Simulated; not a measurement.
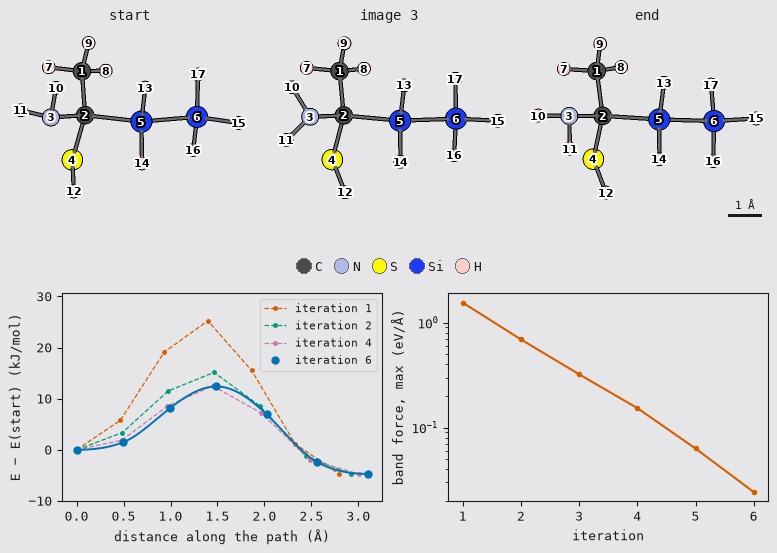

A nudged-elastic-band calculation for C₂H₁₁NSSi₂. Images are numbered from 0 (start) to 6 (end). The plot follows the band through its iterations. Style: ball-and-stick. Shown at a tilt.

Method: RKS r2SCAN/STO-3G. Settings: 5 movable images; climbing image; force threshold 0.05 eV/Å; iteration limit 60; starting path by image-dependent pair potential.

Q: Did the band converge, and can the barrier be trusted?

A: The result is final at these settings. The band converged in 6 iterations. The largest component of the band force went from 1.6 to 0.024 eV/Å. The climbing image converged on the top of the path. Its vibrational analysis gives one imaginary mode (296i cm⁻¹), as a transition state must have. The first iteration put the highest image at 25.3 kJ/mol. The highest point, image 3, lies 12.4 kJ/mol above the start and 17.1 kJ/mol above the end; the end is at −4.7 kJ/mol relative to the start.

Limits of the set-up: STO-3G is a minimal basis, so the numbers are rough.

Wall time of the runs: r2SCAN/STO-3G path search (17 atoms), 1.8 min; r2SCAN/STO-3G vibrational analysis, 3.7 min. They ran on one thread of AMD EPYC 9R45 (Zen 5). The times give a sense of scale, and aren't a controlled comparison. The hosts were shared, and the program was a development build.
